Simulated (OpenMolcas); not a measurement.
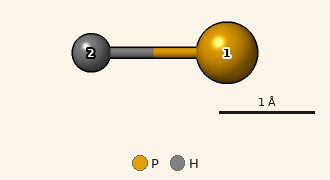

Fig. 1: The structure as given in the input (ball-and-stick view, seen on its broad side; atoms are numbered from 1 in the order of the input).

# Run report: PH, excited-state calculation (part 1 of 2)

- system: PH, multiplicity 3
- method: RASSCF/ANO-XS-VDZP, DKH2 (OpenMolcas 26.06)

The geometry comes from this level: PBE0-D4/def2-TZVP.

**Input**
```
>>> EXPORT MOLCAS_PRINT=2

&GATEWAY
  XBAS
  P.ANO-XS-VDZP
  H.ANO-XS-VDZP
  End of Basis
  ZMAT
  P1
  H2 1 1.42829
  End of ZMAT
  Finite

&SEWARD
  Relativistic = R02E00

&RASSCF
  FileOrb = $CurrDir/step2.RasOrb
  Spin = 3
  Nactel = 4 2 2
  Inactive = 6
  Ras1 = 1
  Ras2 = 2
  Ras3 = 1
  CIRoot = 6 6 1
  OrbListing = Nothing
  OrbAppear = Compact
```

Run as:
```bash
export MOLCAS_MEM=1860
pymolcas step8.inp > step8.log
```

**Log**
```
--- Start Module: gateway ---

                                              &GATEWAY

                       available to each process: 1.9 GB of memory, 1 thread

++    Symmetry information:
      ---------------------

                    Character Table for C1

                             E
                    a        1  x, y, xy, Rz, z, xz, Ry, yz, Rx, I
--

++    Basis set information:
      ----------------------

      Basis set label: P.ANO-XS...4S3P1D.

      Electronic valence basis set:
      ------------------
      Associated Effective Charge  15.000000 au
      Associated Actual Charge     15.000000 au
      Nuclear Model: Finite nucleus - Gaussian distribution
        Gaussian exponent, Xi/bohr**(-2):  4.11175E+08

      Shell  nPrim  nBasis  Cartesian Spherical Contaminant
         s      11       4        X
         p       7       3        X
         d       1       1                 X

      Basis set label: H.ANO-XS...2S1P.

      Electronic valence basis set:
      ------------------
      Associated Effective Charge   1.000000 au
      Associated Actual Charge      1.000000 au
      Nuclear Model: Finite nucleus - Gaussian distribution
        Gaussian exponent, Xi/bohr**(-2):  2.12482E+09

      Shell  nPrim  nBasis  Cartesian Spherical Contaminant
         s       4       2        X
         p       1       1        X
--

++    Molecular structure info:
      -------------------------

                    ************************************************
                    **** Cartesian Coordinates / bohr, angstrom ****
                    ************************************************

     Center  Label                x              y              z                     x              y              z
        1      P1               0.000000       0.000000       0.000000              0.000000       0.000000       0.000000
        2      H2               0.000000       0.000000       2.699077              0.000000       0.000000       1.428290
--

            Nuclear Potential Energy              5.55745553 au

--- Stop Module: gateway /rc=_RC_ALL_IS_WELL_ ---

--- Start Module: seward ---

                                              &SEWARD

                       available to each process: 1.9 GB of memory, 1 thread

               SEWARD will generate:
                  Multipole Moment integrals up to order  2
                  Kinetic Energy integrals
                  Nuclear Attraction integrals (finite nuclei - Gaussian type)
                  One-Electron Hamiltonian integrals
                  Velocity integrals
                  Relativistic Douglas-Kroll-Hess integrals:
                    - Parametrization         : EXP
                    - DKH order of Hamiltonian: 2
                    - DKH order of Properties : 0
                         - multipole moment operators
                         - electric potential operators
                         - contact operators
                  Orbital angular momentum around (  0.0000   0.0000   0.0851 )
                  Velocity quadrupole around (  0.0000   0.0000   0.0851 )
                  Two-Electron Repulsion integrals

                   Integrals are discarded if absolute value <: 1.00E-14
                   Integral cutoff threshold is set to       <: 1.00E-16

            Nuclear Potential Energy              5.55745553 au

      Basis set specifications :
      Symmetry species         a
      Basis functions           23

--- Stop Module: seward /rc=_RC_ALL_IS_WELL_ ---

--- Start Module: rasscf ---

                                              &RASSCF

                       available to each process: 1.9 GB of memory, 1 thread

      Header of the ONEINT file:
      --------------------------

      OrdInt status: non-squared

      Cartesian coordinates in angstrom:
      -----------------------------------------------------
      No.  Label        X            Y            Z
      -----------------------------------------------------
       1   P1         0.00000000   0.00000000   0.00000000
       2   H2         0.00000000   0.00000000   1.42829000
      -----------------------------------------------------
      Nuclear repulsion energy =    5.55745553

++    Wave function specifications:
      -----------------------------

      Number of closed shell electrons          12
      Number of electrons in active shells       4
      Max number of holes in RAS1 space          2
      Max nr of electrons in RAS3 space          2
      Number of inactive orbitals                6
      Number of active orbitals                  4
      Number of secondary orbitals              13
      Spin quantum number                      1.0
      State symmetry                             1
--

++    Orbital specifications:
      -----------------------

      Symmetry species                           1
                                                 a
      Frozen orbitals                            0
      Inactive orbitals                          6
      Active orbitals                            4
      RAS1 orbitals                              1
      RAS2 orbitals                              2
      RAS3 orbitals                              1
      Secondary orbitals                        13
      Deleted orbitals                           0
      Number of basis functions                 23
--

++    CI expansion specifications:
      ----------------------------

      Number of CSFs                            15
      Number of determinants                    16
      Number of root(s) required                 6
      Root chosen for geometry opt.              6
      CI roots used                              1     2     3     4     5     6
      weights                                0.167 0.167 0.167 0.167 0.167 0.167
      highest root included in the CI            6
      max. size of the explicit Hamiltonian     15
--

++    Optimization specifications:
      ----------------------------

      RASSCF algorithm: Conventional
      Maximum number of macro iterations       200
      Maximum number of SX iterations          100
      Threshold for RASSCF energy            1.000E-08
      Threshold for max MO rotation          1.000E-01
      Threshold for max BLB element          1.000E-04
      Level shift parameter                  5.000E-01
      Make Quasi-Newton update
--

      The MO-coefficients are taken from the file:
      step2.RasOrb
      Title: RASSCF average (pseudo-natural) orbitals

      Total molecular charge    0.00

      ************************************************************************************************************************
      *                                            Wave function control section                                             *
      ************************************************************************************************************************

                                         RASSCF iterations: Energy and convergence statistics
                                         ----------------------------------------------------

          iter iter root      energy       change     param      element    value   shift minimum  type update hh:mm:ss
 Nr of preliminary CI iterations:   1
        1   1    2    0  -341.88570029    0.00E+00  -4.54E-07   10  12 1 -2.33E-07   0.43   0.00    SX    NO    0:00:00
        2   1    2    0  -341.88570029   -8.53E-13   2.85E-07   10  12 1 -1.46E-07   0.43   0.00    SX    NO    0:00:00
        3   1    2    0  -341.88570029   -2.27E-13   1.77E-07   10  12 1 -9.05E-08   0.43   0.00    SX    NO    0:00:00
        4   1    2    0  -341.88570029    7.39E-13  -1.08E-07   10  12 1 -5.55E-08   0.43   0.00    SX    NO    0:00:00
      Convergence after  4 iterations
        5   1    2    0  -341.88570029   -8.53E-13  -1.08E-07   10  12 1 -3.38E-08   0.43   0.00    SX    NO    0:00:00

      ************************************************************************************************************************
                                                      Wave function printout:
                       occupation of active orbitals, and spin coupling of open shells (u,d: Spin up or down)
      ************************************************************************************************************************

      Note: transformation to natural orbitals
      has been made, which may change the order of the CSFs.

      printout of CI-coefficients larger than  0.05 for root  1
      energy=    -342.084290
      conf/sym  1111     Coeff  Weight
             1  2uu0  -0.99366 0.98735
            15  0uu2   0.10236 0.01048

      printout of CI-coefficients larger than  0.05 for root  2
      energy=    -341.924173
      conf/sym  1111     Coeff  Weight
             3  u2u0  -0.25167 0.06334
             8  uu20   0.96482 0.93088
            14  0u2u  -0.06248 0.00390

      printout of CI-coefficients larger than  0.05 for root  3
      energy=    -341.924173
      conf/sym  1111     Coeff  Weight
             3  u2u0  -0.96482 0.93088
             7  02uu   0.06248 0.00390
             8  uu20  -0.25167 0.06334

      printout of CI-coefficients larger than  0.05 for root  4
      energy=    -341.823316
      conf/sym  1111     Coeff  Weight
             2  2u0u   0.95478 0.91161
             5  20uu   0.26185 0.06857
            11  uu02   0.08689 0.00755
            14  0u2u   0.10420 0.01086

      printout of CI-coefficients larger than  0.05 for root  5
      energy=    -341.823316
      conf/sym  1111     Coeff  Weight
             2  2u0u  -0.26185 0.06857
             5  20uu   0.95478 0.91161
             7  02uu  -0.10420 0.01086
            13  u0u2   0.08689 0.00755

      printout of CI-coefficients larger than  0.05 for root  6
      energy=    -341.734935
      conf/sym  1111     Coeff  Weight
             4  u20u  -0.55890 0.31237
             6  uduu  -0.30629 0.09381
             9  uudu  -0.53051 0.28144
            12  u02u   0.55890 0.31237

      Natural orbitals and occupation numbers for root  1
      sym 1:   1.978175   1.000000   1.000000   0.021825

      Natural orbitals and occupation numbers for root  2
      sym 1:   1.000059   1.000000   1.996784   0.003157

      Natural orbitals and occupation numbers for root  3
      sym 1:   1.000059   1.996784   1.000000   0.003157

      Natural orbitals and occupation numbers for root  4
      sym 1:   1.976829   1.000000   0.023407   0.999765

      Natural orbitals and occupation numbers for root  5
      sym 1:   1.976829   0.023407   1.000000   0.999765

      Natural orbitals and occupation numbers for root  6
      sym 1:   1.000000   1.000000   1.000000   1.000000

      ************************************************************************************************************************
      *                                                    Final results                                                     *
      ************************************************************************************************************************

++    Final optimization conditions:
      ------------------------------

      Average CI energy                            -341.88570029
      RASSCF energy for state  6                   -341.73493496
      Super-CI energy                                -0.00000000
      RASSCF energy change                           -0.00000000
      Max change in MO coefficients              -1.155E-07
      Max non-diagonal density matrix element    -1.083E-07
      Maximum BLB matrix element                 -3.381E-08
      (orbital pair  10,  12 in symmetry   1)
      Norm of electronic gradient            9.537E-02
--

      Final state energy(ies):
      ------------------------

::    RASSCF root number  1 Total energy:   -342.08428952
::    RASSCF root number  2 Total energy:   -341.92417305
::    RASSCF root number  3 Total energy:   -341.92417305
::    RASSCF root number  4 Total energy:   -341.82331557
::    RASSCF root number  5 Total energy:   -341.82331557
::    RASSCF root number  6 Total energy:   -341.73493496
      Von Neumann Entropy (Root   1) =  1.08678

      Mulliken population analysis for root number:  1
      -----------------------------------------------

++    Molecular charges:
      ------------------

      Mulliken charges per centre
      ---------------------------

                P1      H2
      Total   15.0303  0.9697

      N-E     -0.0303  0.0303

      Total electronic charge=   16.000000

      Total            charge=   -0.000000
--

      Expectation values of various properties for root number:  1
      -----------------------------------------------------------

++    Molecular properties:
      ---------------------

      Charge (e):
                      =   -0.0000
      Dipole Moment (debye):
      Origin of the operator (angstrom)=    0.0000    0.0000    0.0450
                   X=  7.4319E-17               Y=  2.7470E-14               Z=  4.7809E-01           Total=  4.7809E-01
      Quadrupole Moment (debye*angstrom):
      Origin of the operator (angstrom)=    0.0000    0.0000    0.0450
                  XX= -1.4118E+01              XY= -5.2389E-12              XZ= -3.1353E-13              YY= -1.4118E+01
                  YZ=  4.1489E-14              ZZ= -1.3996E+01
      In traceless form (debye*angstrom)
                  XX= -6.1110E-02              XY= -7.8584E-12              XZ= -4.7030E-13              YY= -6.1110E-02
                  YZ=  6.2234E-14              ZZ=  1.2222E-01
--

      Mulliken spin population analysis for root number:  1
      ---------------------------------------------------

++    Molecular charges:
      ------------------

      Mulliken spin population per centre
      ---------------------------

                P1      H2
      Total    1.9729  0.0271

      Total electronic spin=    2.000000
--

      LoProp population analysis for root number:  1
      -----------------------------------------------

++    LoProp analysis:
      ----------------

++    Static properties:
      ------------------

      LoProp Charges per center

                   P1       H2
      Nuclear     15.0000   1.0000
      Electronic -14.9860  -1.0140

      Total        0.0140  -0.0140
--

      Natural Bond Order analysis for root number:  1
```

Cost: the OpenMolcas run behind this (2 atoms in its input) took 5.1 s of wall time on one thread of Intel Xeon Platinum 8375C (Ice Lake). The host was shared with other jobs, which can slow a run.
